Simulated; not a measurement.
Z = 107.6 with 107 electrons; electrons: [Rn] 5f14 6d5 7s2 (high spin). Method: scalar-relativistic Kohn-Sham, PBE, spin-polarised, spherical densities, point nucleus; computed with the in-house radial solver.

```
Z 107.6
configuration [Rn] 5f14 6d5 7s2
relativity scalar-relativistic
functional pbe,pbe
spin polarised
nucleus point
c 137.035999084
```

Wanted: the radial probability densities P² of 6p up, 6d up, 7s up and 5f up.

5f up: outer maximum at 0.676 bohr, ⟨r⟩ = 0.816 bohr, 1 node, eigenvalue −45.7 eV; 6p up: outer maximum at 1.18 bohr, ⟨r⟩ = 1.31 bohr, 4 nodes, eigenvalue −52.0 eV; 6d up: outer maximum at 1.61 bohr, ⟨r⟩ = 2.02 bohr, 3 nodes, eigenvalue −11.0 eV; 7s up: outer maximum at 2.31 bohr, ⟨r⟩ = 2.65 bohr, 6 nodes, eigenvalue −13.0 eV.

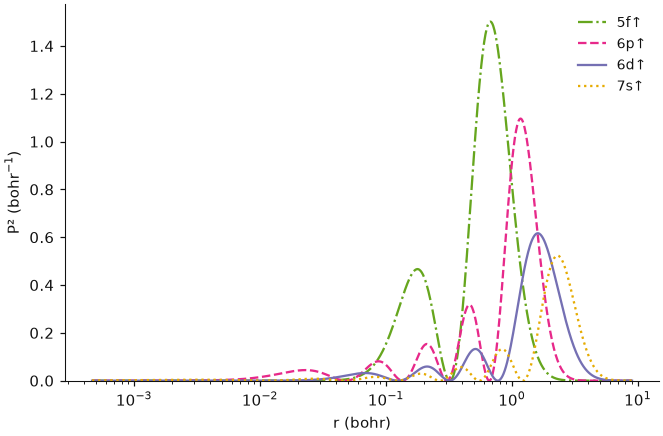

Run time: the run behind this needed 0.43 s of wall time on one thread (processor not recorded).
